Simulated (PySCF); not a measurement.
## Single-point calculation, with input and output: C2H6S (charge +2)

C2H6S, charge +2, computed with HF/cc-pVTZ, RHF (PySCF 2.14.0).

The run did not end well. The geometry is that of the parent species in another charge or spin state. The geometry comes from this level: GFN2-xTB.

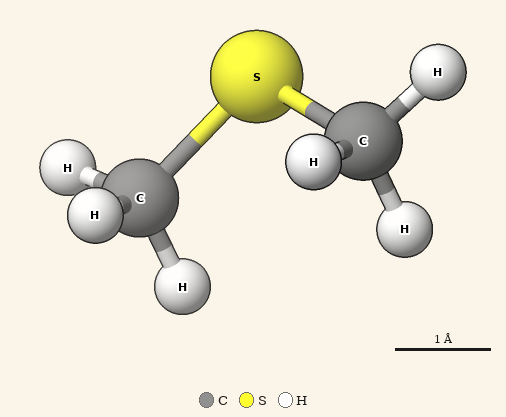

Figure 1. The input geometry (ball-and-stick view, seen at a tilt). Bond lengths as drawn: C–H 1.09 Å and C–S 1.78 Å.

## Input (job.py)
```python
from pyscf import gto, scf

mol = gto.Mole()
mol.atom = '''
C     -0.525630     1.010350    -0.787490
S      0.811760    -0.164480    -0.795600
C      0.568440    -1.017900     0.747730
H     -1.486180     0.494920    -0.750040
H     -0.466960     1.604650    -1.696470
H     -0.456750     1.663970     0.082900
H     -0.397800    -1.524520     0.752970
H      1.363890    -1.750870     0.863810
H      0.589240    -0.316120     1.582190
'''
mol.max_memory = 40
mol.charge = 2
mol.basis = 'cc-pvtz'
mol.verbose = 4
mol.spin = 0
mol.build()

calc0 = scf.RHF(mol)
calc0.max_cycle = 60
calc0.direct_scf_tol = 1e-05
calc0.conv_tol = 1e-08
calc0.kernel()

e_final = calc0.e_tot
print('E(%s) = %.9f' % ('HF', e_final))
```

Hardware: 1 thread of Arm Neoverse V2, 24 GiB of memory available, shared host.

Launched with:
```bash
OMP_NUM_THREADS=1 python job.py
```

## Output
```
PySCF version 2.14.0

[INPUT] num. atoms = 9
[INPUT] num. electrons = 32
[INPUT] charge = 2
[INPUT] spin (= nelec alpha-beta = 2S) = 0
[INPUT] symmetry False subgroup None
[INPUT] Mole.unit = angstrom
[INPUT] Symbol           X                Y                Z      unit          X                Y                Z       unit  Magmom
[INPUT]  1 C     -0.525630000000   1.010350000000  -0.787490000000 AA   -0.993296742855   1.909284789954  -1.488140425834 Bohr   0.0
[INPUT]  2 S      0.811760000000  -0.164480000000  -0.795600000000 AA    1.534004078877  -0.310822152968  -1.503466104704 Bohr   0.0
[INPUT]  3 C      0.568440000000  -1.017900000000   0.747730000000 AA    1.074195918248  -1.923552222195   1.413004915121 Bohr   0.0
[INPUT]  4 H     -1.486180000000   0.494920000000  -0.750040000000 AA   -2.808473171806   0.935263253570  -1.417370182469 Bohr   0.0
[INPUT]  5 H     -0.466960000000   1.604650000000  -1.696470000000 AA   -0.882426511127   3.032349025783  -3.205863678541 Bohr   0.0
[INPUT]  6 H     -0.456750000000   1.663970000000   0.082900000000 AA   -0.863132407395   3.144447579493   0.156658295726 Bohr   0.0
[INPUT]  7 H     -0.397800000000  -1.524520000000   0.752970000000 AA   -0.751733052352  -2.880925271422   1.422907080014 Bohr   0.0
[INPUT]  8 H      1.363890000000  -1.750870000000   0.863810000000 AA    2.577378564033  -3.308664779717   1.632364323661 Bohr   0.0
[INPUT]  9 H      0.589240000000  -0.316120000000   1.582190000000 AA    1.113502221639  -0.597380222498   2.989905777026 Bohr   0.0

nuclear repulsion = 111.923512153896
number of shells = 63
number of NR pGTOs = 239
number of NR cGTOs = 178
basis = cc-pvtz
ecp = {}

******** <class 'pyscf.scf.hf.RHF'> ********
method = RHF
initial guess = minao
damping factor = 0
level_shift factor = 0
DIIS = <class 'pyscf.scf.diis.CDIIS'>
diis_start_cycle = 1
diis_space = 8
diis_damp = 0
SCF conv_tol = 1e-08
SCF conv_tol_grad = None
SCF max_cycles = 60
direct_scf = True
direct_scf_tol = 1e-05
Set gradient conv threshold to 0.0001
Initial guess from minao.
init E= -477.051219230021
  HOMO = -0.360004195203615  LUMO = -0.244097556312441  gap/eV = 3.15398
cycle= 1 E= -475.729241084179  delta_E= 1.32  |g|= 0.656  |ddm|= 1.84
  HOMO = -1.06607333043998  LUMO = -0.710582373099882  gap/eV = 9.67340
cycle= 2 E= -475.870837422043  delta_E= -0.142  |g|= 0.244  |ddm|= 0.662
  HOMO = -0.975714014821799  LUMO = -0.591552743169466  gap/eV = 10.45356
cycle= 3 E= -475.887668923216  delta_E= -0.0168  |g|= 0.055  |ddm|= 0.169
  HOMO = -0.975078469027617  LUMO = -0.58390136191527  gap/eV = 10.64447
cycle= 4 E= -475.889626072166  delta_E= -0.00196  |g|= 0.0187  |ddm|= 0.0783
  HOMO = -0.97678773757044  LUMO = -0.582553564842827  gap/eV = 10.72766
cycle= 5 E= -475.890194196591  delta_E= -0.000568  |g|= 0.0119  |ddm|= 0.0332
  HOMO = -0.977613576320165  LUMO = -0.583134215823218  gap/eV = 10.73433
cycle= 6 E= -475.889837747422  delta_E= 0.000356  |g|= 0.00984  |ddm|= 0.0328
  HOMO = -0.977596879303915  LUMO = -0.583072046459119  gap/eV = 10.73557
cycle= 7 E= -475.88892948155  delta_E= 0.000908  |g|= 0.0279  |ddm|= 0.0185
  HOMO = -0.977621994481373  LUMO = -0.583048685604137  gap/eV = 10.73689
cycle= 8 E= -475.889634514672  delta_E= -0.000705  |g|= 0.0232  |ddm|= 0.0171
  HOMO = -0.977638537226522  LUMO = -0.582981992633449  gap/eV = 10.73915
cycle= 9 E= -475.889741003851  delta_E= -0.000106  |g|= 0.0197  |ddm|= 0.0203
  HOMO = -0.977522184822579  LUMO = -0.582809485115611  gap/eV = 10.74068
cycle= 10 E= -475.890064865227  delta_E= -0.000324  |g|= 0.0165  |ddm|= 0.0185
  HOMO = -0.9775401432075  LUMO = -0.58281704708579  gap/eV = 10.74096
[... cycles 11 to 50 left out ...]
cycle= 51 E= -475.888664167321  delta_E= -0.000397  |g|= 0.00711  |ddm|= 0.0216
  HOMO = -0.977354998827307  LUMO = -0.582558848029477  gap/eV = 10.74295
cycle= 52 E= -475.888405051894  delta_E= 0.000259  |g|= 0.00671  |ddm|= 0.0204
  HOMO = -0.977347746307926  LUMO = -0.582549299253728  gap/eV = 10.74301
cycle= 53 E= -475.888363470597  delta_E= 4.16e-05  |g|= 0.00908  |ddm|= 0.00988
  HOMO = -0.97734810172008  LUMO = -0.582548539406341  gap/eV = 10.74304
cycle= 54 E= -475.887962020526  delta_E= 0.000401  |g|= 0.0103  |ddm|= 0.0096
  HOMO = -0.977348480344318  LUMO = -0.58255043808615  gap/eV = 10.74300
cycle= 55 E= -475.888553346595  delta_E= -0.000591  |g|= 0.00843  |ddm|= 0.0027
  HOMO = -0.977360094120087  LUMO = -0.582549564928648  gap/eV = 10.74334
cycle= 56 E= -475.888054016071  delta_E= 0.000499  |g|= 0.0101  |ddm|= 0.0136
  HOMO = -0.977357859238063  LUMO = -0.582549119733011  gap/eV = 10.74329
cycle= 57 E= -475.887911173834  delta_E= 0.000143  |g|= 0.0102  |ddm|= 0.0184
  HOMO = -0.97736250368674  LUMO = -0.58255279698208  gap/eV = 10.74332
cycle= 58 E= -475.887708888987  delta_E= 0.000202  |g|= 0.0118  |ddm|= 0.00635
  HOMO = -0.977348704598111  LUMO = -0.582537565349623  gap/eV = 10.74336
cycle= 59 E= -475.887719270961  delta_E= -1.04e-05  |g|= 0.0115  |ddm|= 0.0216
  HOMO = -0.977345315036768  LUMO = -0.582531097069868  gap/eV = 10.74344
cycle= 60 E= -475.888356077026  delta_E= -0.000637  |g|= 0.0108  |ddm|= 0.00685
```

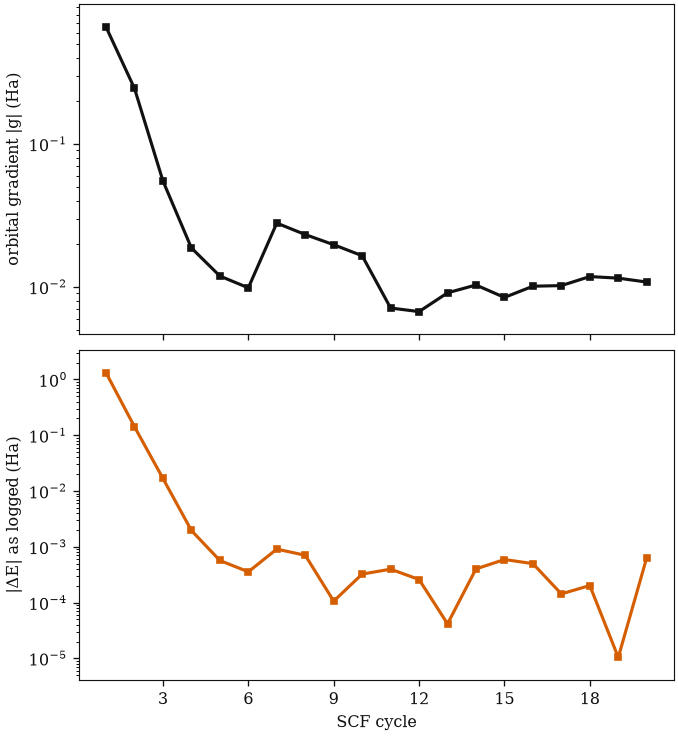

Figure 2. Convergence of the self-consistent field: orbital gradient |g| and size of the energy change against the SCF cycle. All cycles printed in the log are drawn one after another.

```
SCF not converged.
SCF energy = -475.888356077026
E(HF) = -475.888356077
```

## Outcome

```json
{"quantity": "outcome", "value": "not converged"}
{"quantity": "total energy", "value": "−475.888356 hartree"}
{"quantity": "basis functions", "value": "178"}
{"quantity": "HOMO", "value": "−26.59 eV"}
{"quantity": "LUMO", "value": "−15.85 eV"}
{"quantity": "wall time", "value": "55 s"}
{"quantity": "peak memory", "value": "0.11 GiB"}
```

## Diagnosis

The run did not converge. Its last values are not results. The SCF reached its limit of 60 cycles. The record of the run, not the program, notes: dipole of an ion depends on the origin.
